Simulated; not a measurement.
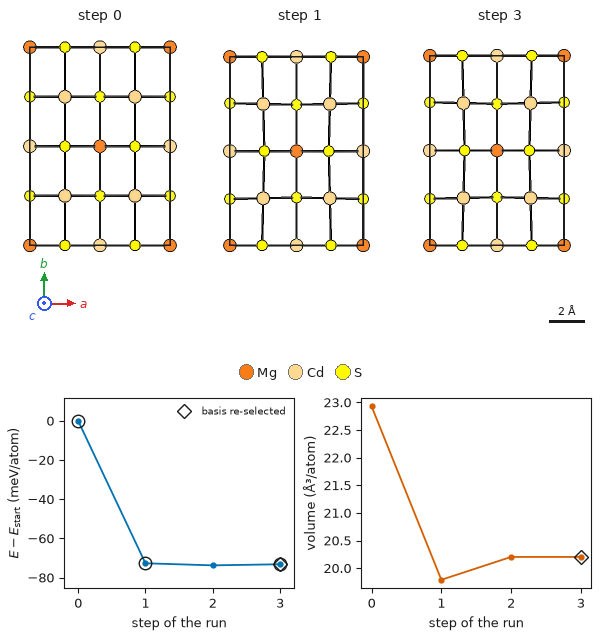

Frames of a relaxation of solid MgCd$_{3}$S$_{4}$ (a generated structure, set up in Cmmm) (coarse preliminary run), marked on the history of the run. Style: ball-and-stick. Shown: the conventional cell (2 times the calculation's cell), along the c axis. Lengths and directions refer to the drawn axes.

Theory: DFT PBE, scalar-relativistic, plane waves, PAW. Set-up: plane-wave cutoff 420 eV; k-point mesh 4 × 4 × 4; occupations gaussian; smearing width 0.1 eV; no spin polarisation; cell and atoms relaxed; force threshold 0.04 eV/Å; at most 70 steps.

### Describe the path.

The largest moves relative to the cell, 0.067 Å, are those of S atoms. Cd and Mg stay in place. Cell: a 8.035 → 7.692 Å (−4.3 %), b 11.364 → 10.878 Å (−4.3 %), c 4.018 → 3.863 Å (−3.8 %). Volume −11.9 %. Among the contacts that change: Mg–S 2.841 → 2.676 Å, Cd–S 2.841 → 2.720 Å, Cd–S 2.841 → 2.763 Å. Bond angles that change, for instance: Cd–S–Cd 180.0° → 177.2°, S–Mg–S 90.0° → 92.3°, S–Mg–S 90.0° → 87.7°. The space group stays Cmmm (No. 65). After 2 accepted moves (3 points after the start) the energy has fallen by 73.2 meV per atom. Largest force component: 0.32 eV/Å at the start, 0.015 eV/Å at the end. Pressure: −6.94 GPa at the start and −0.32 GPa at the end. At 1 point the geometry stayed and the basis and grid were re-selected for the new cell (energy shift of 0.6 meV per atom at most each time). The run took 87 s on 1 thread of AMD EPYC (Zen 3), with other jobs on the host, peak memory 0.53 GiB. Energy changes below include the shifts from bases selected anew. From step 0 to 1: S atoms move most (0.06 Å), volume −13.7 %, energy −72.7 meV per atom. From step 1 to 3: volume +2.1 %, energy −0.5 meV per atom.
